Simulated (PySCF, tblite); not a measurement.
# C₅H₁₁ClGe: geometry, infrared bands and NMR shifts

Wanted: the infrared bands and NMR shifts of C₅H₁₁ClGe (`C=[C](Cl)[GeH2][CH](C)C`), by calculation.

The runs use tblite 0.8.0 and PySCF 2.14.0, with density-fitted response routines of our own; the level of theory stands in each step. All values are computed, except where a source is named. Atoms are numbered from 0 throughout.

**1. The starting structure**

18 atoms, charge 0, multiplicity 1; geometry from: force field or distance geometry start.

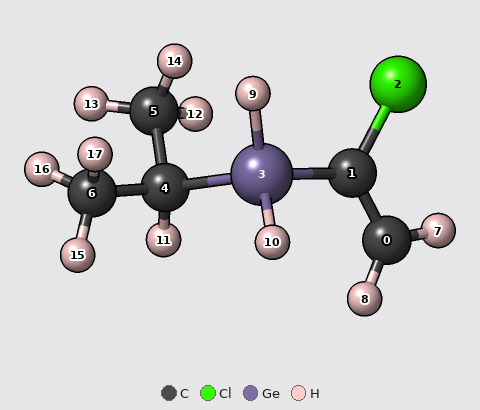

As it starts; carbon dark grey, chlorine green, germanium purple, hydrogen pink, atoms numbered; sticks join atoms by distance.

**2. Geometry optimisation with GFN2-xTB**

Job settings and geometry (Å):

```
{"job": {"kind": "relax", "xc": "GFN2-xTB", "basis": "xTB"}, "charge": 0, "multiplicity": 1}
C      2.794500    -1.318100     0.212100
C      2.207800    -0.105800     0.358900
Cl     3.174300     1.252600    -0.211900
Ge     0.480000     0.116300     1.160800
C     -0.918900    -0.209900    -0.117800
C     -0.849000     0.933600    -1.134700
C     -2.303900    -0.110200     0.475000
H      3.781800    -1.294500    -0.253900
H      2.307500    -2.236300     0.532200
H      0.271700     1.588800     1.653700
H      0.355800    -0.839800     2.410400
H     -0.869500    -1.183500    -0.629800
H     -0.001000     0.722400    -1.782100
H     -1.807300     1.042600    -1.659800
H     -0.585900     1.858900    -0.554000
H     -2.667300    -1.094400     0.825500
H     -2.982300     0.210900    -0.342200
H     -2.397100     0.672700     1.251500
```

Run with:

```sh
$ OMP_NUM_THREADS=1 python probes_run.py task.json out
```

This one command runs all jobs of the session in turn.

What it wrote:

```text
step      E/eV     max force
  0    -618.33172    2.303
  1    -618.51628    1.501
  2    -618.61252    0.653
  3    -618.66113    0.610
  4    -618.72255    0.643
  5    -618.75835    0.457
  6    -618.78247    0.359
  7    -618.80328    0.409
  8    -618.82356    0.358
  9    -618.83541    0.273
 10    -618.84242    0.215
 11    -618.84868    0.209
 12    -618.85600    0.263
 13    -618.86333    0.306
 14    -618.86952    0.206
 15    -618.87466    0.181
 16    -618.87960    0.187
 17    -618.88409    0.222
 18    -618.88765    0.180
 19    -618.89087    0.166
 20    -618.89487    0.215
 21    -618.90021    0.241
 22    -618.90633    0.287
 23    -618.91180    0.212
 24    -618.91594    0.167
 25    -618.91922    0.144
 26    -618.92241    0.153
 27    -618.92574    0.141
 28    -618.92907    0.177
 29    -618.93222    0.188
 30    -618.93506    0.154
 31    -618.93740    0.136
 32    -618.93913    0.103
 33    -618.94053    0.110
 34    -618.94203    0.099
 35    -618.94372    0.134
 36    -618.94547    0.111
 37    -618.94682    0.119
 38    -618.94824    0.104
 39    -618.94926    0.064
 40    -618.95014    0.054
 41    -618.95055    0.056
 42    -618.95105    0.052
 43    -618.95142    0.049
 44    -618.95180    0.059
 45    -618.95210    0.050
 46    -618.95233    0.043
 47    -618.95251    0.031
 48    -618.95269    0.036
 49    -618.95291    0.048
 50    -618.95319    0.063
 51    -618.95347    0.054
 52    -618.95367    0.027
 53    -618.95381    0.033
 54    -618.95396    0.034
 55    -618.95411    0.040
 56    -618.95422    0.027
 57    -618.95429    0.021
 58    -618.95436    0.021
 59    -618.95446    0.034
 60    -618.95456    0.033
 61    -618.95464    0.020
 62    -618.95468    0.019
 63    -618.95472    0.019
 64    -618.95478    0.032
 65    -618.95489    0.040
 66    -618.95503    0.031
 67    -618.95515    0.032
 68    -618.95529    0.034
 69    -618.95548    0.046
 70    -618.95575    0.058
 71    -618.95606    0.045
 72    -618.95629    0.035
 73    -618.95645    0.027
 74    -618.95662    0.038
 75    -618.95680    0.038
 76    -618.95695    0.029
 77    -618.95705    0.023
 78    -618.95714    0.027
 79    -618.95725    0.036
 80    -618.95735    0.027
 81    -618.95742    0.016
 82    -618.95746    0.016
 83    -618.95749    0.019
 84    -618.95753    0.021
 85    -618.95757    0.014
 86    -618.95760    0.015
 87    -618.95762    0.015
 88    -618.95766    0.017
 89    -618.95773    0.021
 90    -618.95781    0.023
 91    -618.95790    0.023
 92    -618.95797    0.020
 93    -618.95805    0.023
 94    -618.95817    0.029
 95    -618.95837    0.037
 96    -618.95862    0.036
 97    -618.95882    0.031
 98    -618.95895    0.018
 99    -618.95901    0.014
100    -618.95905    0.012
101    -618.95909    0.013
102    -618.95914    0.016
103    -618.95917    0.012
104    -618.95918    0.009
```

Hardware: 1 thread of Arm Neoverse N1, shared host.

Along the way: (not every step is listed)

```tsv
step	energy from step 0 (eV)	largest force (eV/Å)
0	0.0000	2.3032
1	-0.1846	1.5006
2	-0.2808	0.6532
3	-0.3294	0.6101
4	-0.3908	0.6433
5	-0.4266	0.4572
6	-0.4507	0.3594
7	-0.4716	0.4090
8	-0.4918	0.3577
17	-0.5524	0.2215
26	-0.5907	0.1529
35	-0.6120	0.1341
44	-0.6201	0.0589
53	-0.6221	0.0326
62	-0.6230	0.0191
71	-0.6243	0.0448
80	-0.6256	0.0268
89	-0.6260	0.0215
98	-0.6272	0.0177
99	-0.6273	0.0142
100	-0.6273	0.0121
101	-0.6274	0.0131
102	-0.6274	0.0155
103	-0.6274	0.0115
104	-0.6275	0.0090
```

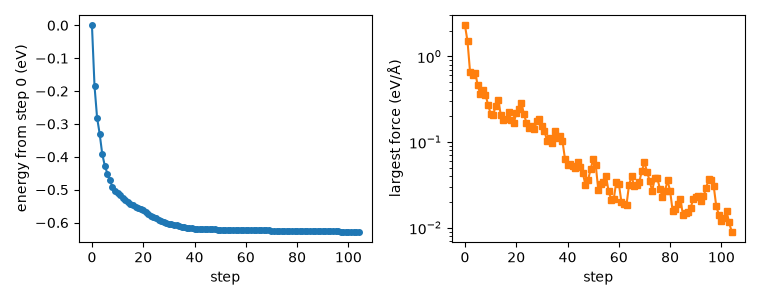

Energy and force, step by step.

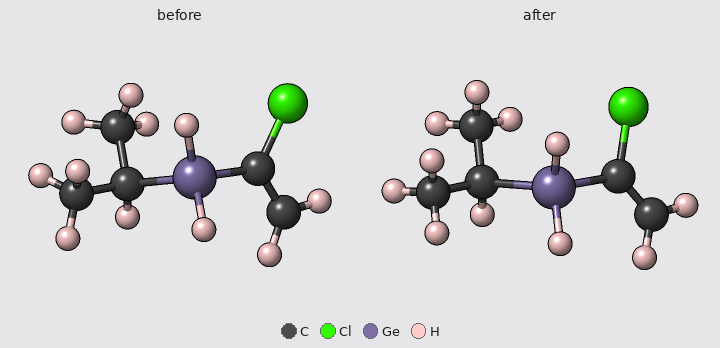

The geometry before (left) and after (right).

Distances of close pairs at the start and the end, largest changes first:

```tsv
bond	before (Å)	after (Å)	change (Å)
Ge3–C4	1.923	2.002	+0.079
Ge3–H10	1.578	1.510	-0.068
Ge3–H9	1.567	1.504	-0.062
C1–Ge3	1.918	1.962	+0.044
C1–Cl2	1.762	1.728	-0.035
C5–H14	1.124	1.089	-0.034
C0–C1	1.355	1.321	-0.034
C6–H16	1.110	1.089	-0.020
```

The end geometry stands in the next job.

**3. Infrared spectrum with GFN2-xTB**

Job settings and geometry (Å):

```
{"job": {"kind": "ir", "xc": "GFN2-xTB", "basis": "xTB"}, "charge": 0, "multiplicity": 1}
C      2.982845    -1.310620     0.294538
C      2.223540    -0.231461     0.349676
Cl     2.745791     1.242069    -0.385567
Ge     0.453584    -0.056323     1.177784
C     -1.018503    -0.093811    -0.179205
C     -0.847644     1.014154    -1.210441
C     -2.372913     0.009425     0.511829
H      3.942810    -1.336219    -0.195751
H      2.640872    -2.220121     0.760178
H      0.457443     1.237025     1.946250
H      0.308196    -1.184202     2.171414
H     -0.962478    -1.059527    -0.692370
H      0.100898     0.914441    -1.734985
H     -1.649596     0.979195    -1.947298
H     -0.872237     1.990002    -0.727161
H     -2.502905    -0.797909     1.230729
H     -3.179617    -0.046315    -0.217922
H     -2.458845     0.956516     1.042367
```

What it wrote:

```text
mode    cm-1     km/mol
  1      23.2      0.15
  2      41.0      0.47
  3      77.7      0.29
  4     150.5      0.90
  5     207.8      0.37
  6     218.3      0.17
  7     226.7      0.25
  8     266.1      0.94
  9     287.4     11.41
 10     346.7      5.20
 11     377.4     19.43
 12     438.0     33.80
 13     490.7      9.72
 14     540.2     30.11
 15     636.1      6.65
 16     666.6    216.07
 17     696.9     71.32
 18     729.5     24.10
 19     811.7    171.79
 20     880.5     41.46
 21     927.4      5.60
 22     939.7      3.84
 23     988.1      0.74
 24    1034.0     18.09
 25    1057.8     15.23
 26    1134.6      0.14
 27    1167.0      2.18
 28    1246.1     10.18
 29    1300.0      0.15
 30    1371.4      3.89
 31    1408.7      2.74
 32    1420.2      1.62
 33    1488.8      1.48
 34    1497.6      1.98
 35    1499.2      6.45
 36    1505.3      7.48
 37    1650.2     15.25
 38    1917.0    299.06
 39    1999.0    446.62
 40    2911.2     42.36
 41    3002.8     19.62
 42    3007.5     90.67
 43    3008.2      4.77
 44    3013.6     68.41
 45    3018.0     23.22
 46    3022.4     30.38
 47    3079.1      5.03
 48    3111.0     25.87
```

The strongest bands and the atoms that carry them (share of the mass-weighted mode):

```tsv
cm⁻¹	km/mol	atoms
667	216.1	H10 36 %, H9 33 %, H8 12 %
697	71.3	H8 46 %, H7 29 %, H9 14 %
812	171.8	H9 49 %, H10 49 %
1917	299.1	H10 74 %, H9 25 %
1999	446.6	H9 74 %, H10 25 %
2911	42.4	H11 93 %
3008	90.7	H16 57 %, H17 18 %
3014	68.4	H15 35 %, H14 33 %, H13 11 %
```

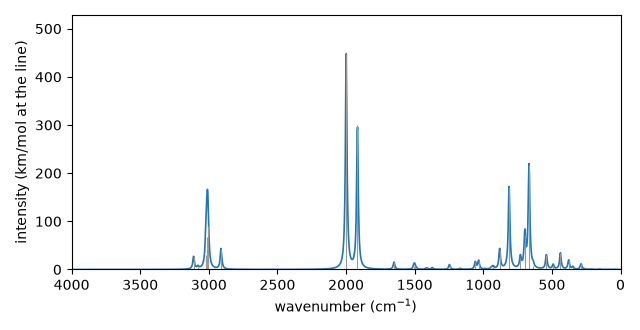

The infrared spectrum from these modes, unscaled. Lines are broadened to a width of 14 cm⁻¹ (Lorentzian).

**4. Nuclear shieldings: PBE0/pcSseg-1**

Same as in step 3 but for these lines:

```diff
@@ -1,2 +1,2 @@
-{"job": {"kind": "ir", "xc": "GFN2-xTB", "basis": "xTB"}, "charge": 0, "multiplicity": 1}
+{"job": {"kind": "nmr", "xc": "PBE0", "basis": "pcSseg-1"}, "charge": 0, "multiplicity": 1}
 C      2.982845    -1.310620     0.294538
```

Method: GIAO PBE0/pcSseg-1 NMR shielding, non-relativistic, gas phase.

What it wrote:

```text
coarse grid: 66824 points
cycle   1  E = -2733.3232887887  dE = -1.063e-01  |g| = 9.272e-01  |ddm| = 3.839e+00
cycle   2  E = -2733.2840481933  dE =  3.924e-02  |g| = 9.779e-01  |ddm| = 1.063e+00
cycle   3  E = -2733.4024063735  dE = -1.184e-01  |g| = 1.372e-01  |ddm| = 7.057e-01
cycle   4  E = -2733.4057861298  dE = -3.380e-03  |g| = 7.409e-02  |ddm| = 1.776e-01
cycle   5  E = -2733.4070671121  dE = -1.281e-03  |g| = 1.165e-02  |ddm| = 6.153e-02
cycle   6  E = -2733.4070973726  dE = -3.026e-05  |g| = 3.391e-03  |ddm| = 1.265e-02
cycle   7  E = -2733.4070999373  dE = -2.565e-06  |g| = 9.522e-04  |ddm| = 3.800e-03
final grid: 139920 points
cycle   8  E = -2733.4071761330  dE =  3.314e-08  |g| = 1.204e-03  |ddm| = 3.317e-03
cycle   9  E = -2733.4071757686  dE =  3.644e-07  |g| = 1.706e-03  |ddm| = 2.810e-03
cycle  10  E = -2733.4071764924  dE = -7.238e-07  |g| = 1.667e-04  |ddm| = 1.606e-03
cycle  11  E = -2733.4071764985  dE = -6.184e-09  |g| = 4.056e-05  |ddm| = 1.450e-04
cycle  12  E = -2733.4071764990  dE = -4.043e-10  |g| = 7.654e-06  |ddm| = 4.347e-05
converged SCF energy = -2733.4071764990

GIAO shielding tensors (ppm)
atom      isotropic    diamagn.    paramagn.     s11        s22        s33       span
  0 C       53.485     251.866    -198.381    -65.578     81.057    144.977    210.555
  1 C       33.079     262.650    -229.571    -79.721     51.804    127.154    206.875
  2 Cl     665.184    1147.496    -482.312    434.754    631.329    929.471    494.717
  3 Ge    1441.184    2755.660   -1314.476   1385.349   1419.082   1519.120    133.772
  4 C      162.068     247.842     -85.774    154.552    161.662    169.989     15.438
  5 C      164.157     247.386     -83.228    151.608    157.922    182.942     31.334
  6 C      164.969     246.559     -81.590    149.972    157.200    187.734     37.762
  7 H       25.418      29.305      -3.888     21.388     23.977     30.887      9.499
  8 H       25.786      31.526      -5.740     21.829     23.766     31.761      9.932
  9 H       27.695      29.646      -1.951     21.602     23.697     37.785     16.184
 10 H       27.418      30.889      -3.471     20.499     23.053     38.703     18.204
 11 H       30.185      32.952      -2.768     26.900     28.147     35.508      8.608
 12 H       29.802      30.796      -0.994     23.612     30.155     35.640     12.028
 13 H       30.440      29.980       0.459     25.897     27.610     37.812     11.915
 14 H       30.593      30.702      -0.109     26.979     29.109     35.689      8.710
 15 H       30.358      29.678       0.680     24.931     28.685     37.458     12.527
 16 H       30.438      28.945       1.493     26.031     27.349     37.933     11.902
 17 H       30.757      29.867       0.889     26.539     29.317     36.414      9.875
```

It took 70 s on 1 thread of Arm Neoverse N1, shared host; peak memory 1 GiB.

The references, computed at this level on geometries of the same kind, shield at (ppm): 1H TMS 31.72, 13C TMS 186.9, 73Ge GeMe4 1331, 35Cl HCl 950. Their shielding less the atom's gives the shift. The references are single molecules in the gas phase. Atoms listed in one row are averaged.

```tsv
atoms	environment	σ (ppm)	δ (ppm)
C1	fully substituted alkene carbon	33.1	153.8
C0	terminal =CH2 carbon	53.5	133.4
C4	sp3 CH bonded to Ge	162.1	24.9
C5, C6	methyl carbon	164.6	22.4
H7	hydrogen on a terminal =CH2 carbon	25.42	6.30
H8	hydrogen on a terminal =CH2 carbon	25.79	5.93
H9, H10	hydrogen on a germanium bonded to 2 C	27.56	4.16
H11	hydrogen on an sp3 CH bonded to Ge	30.18	1.53
H12, H13, H14, H15, H16, H17	hydrogen on a methyl carbon	30.40	1.32
Cl2	chlorine bonded to C	665	285
Ge3	germanium bonded to 2 C, 2 H	1441	-110
```

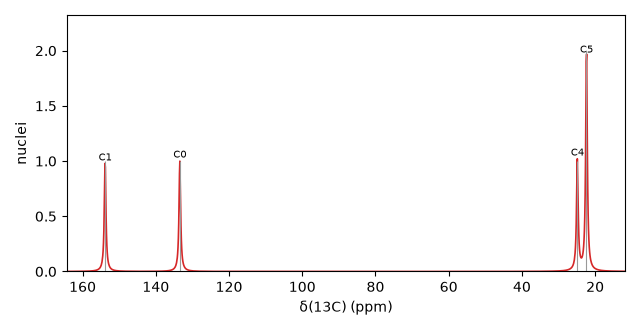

13C lines at the computed shifts, without couplings. Lines are broadened to a width of 0.53 ppm (Lorentzian).

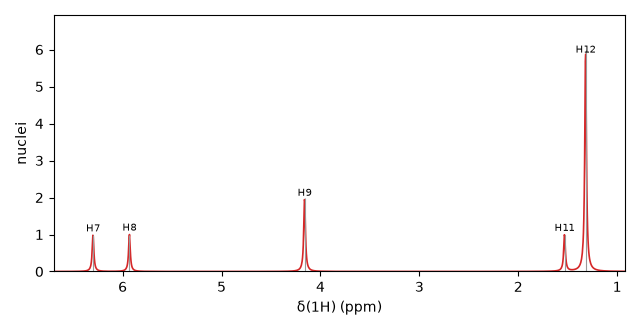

1H lines at the computed shifts, without couplings. Lines are broadened to a width of 0.02 ppm (Lorentzian).

Charges from the same density, by scheme (e):

```tsv
atoms	Mulliken	IAO	Hirshfeld	ESP fit
C0	-0.05	-0.31	-0.11	-0.37
C1	-0.54	-0.24	-0.07	-0.03
Cl2	-0.09	-0.04	-0.03	-0.09
Ge3	0.62	0.61	0.33	0.17
C4	-0.59	-0.31	-0.09	0.28
C5, C6	-0.21	-0.41	-0.12	-0.48
```

Mulliken charges:

C0 -0.05; C1 -0.54; Cl2 -0.09; Ge3 0.62; C4 -0.59; C5 -0.21; C6 -0.22; H7 0.13; H8 0.12; H9 0.00; H10 -0.02; H11 0.14; H12 0.13; H13 0.11; H14 0.11; H15 0.12; H16 0.12; H17 0.11

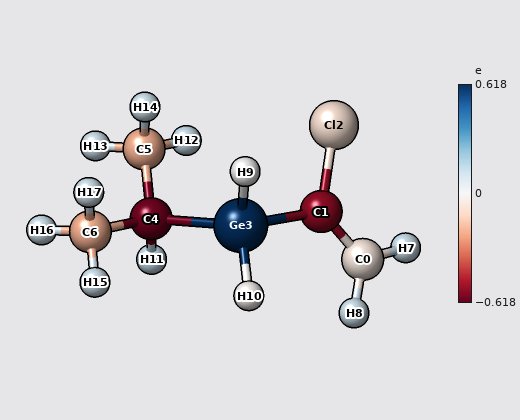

Mulliken charges, as colours on the atoms.

Mayer bond orders: C0–C1 1.95, C1–Cl2 1.01, C1–Ge3 0.73, Ge3–C4 0.92, C4–C5 1.01, C4–C6 1.01.

**5. Results**

```
                                                               quantity                             value
                              strongest single infrared mode (GFN2-xTB)             1999 cm⁻¹, 447 km/mol
                                           zero-point energy (GFN2-xTB)                     87.0 kcal/mol
13C shifts against TMS (PBE0/pcSseg-1, means over atoms taken as alike)      153.8, 133.4, 24.9, 22.4 ppm
 1H shifts against TMS (PBE0/pcSseg-1, means over atoms taken as alike)  6.30, 5.93, 4.16, 1.53, 1.32 ppm
                                35Cl shifts against HCl (PBE0/pcSseg-1)                           285 ppm
                              73Ge shifts against GeMe4 (PBE0/pcSseg-1)                          -110 ppm
```

In words: Over 104 steps the energy fell by 0.627 eV; of the close pairs, Ge3–C4 changed most, 1.923 to 2.002 Å. All 48 modes are real, so the xTB geometry is a minimum. The strongest single mode, at 1999 cm⁻¹, moves mainly H9. GFN2-xTB is a fitted tight-binding method: band positions and strengths are rough. Its intensities can rank the bands wrongly. The most deshielded carbon is C1 (fully substituted alkene carbon), at 153.8 ppm: an sp2 carbon of a C=C bond. At PBE0/pcSseg-1: The largest span, 495 ppm, is at Cl2, where the paramagnetic term is -482 ppm. Spin-orbit coupling is left out, which matters for shieldings and couplings at and beside the heavy atoms.
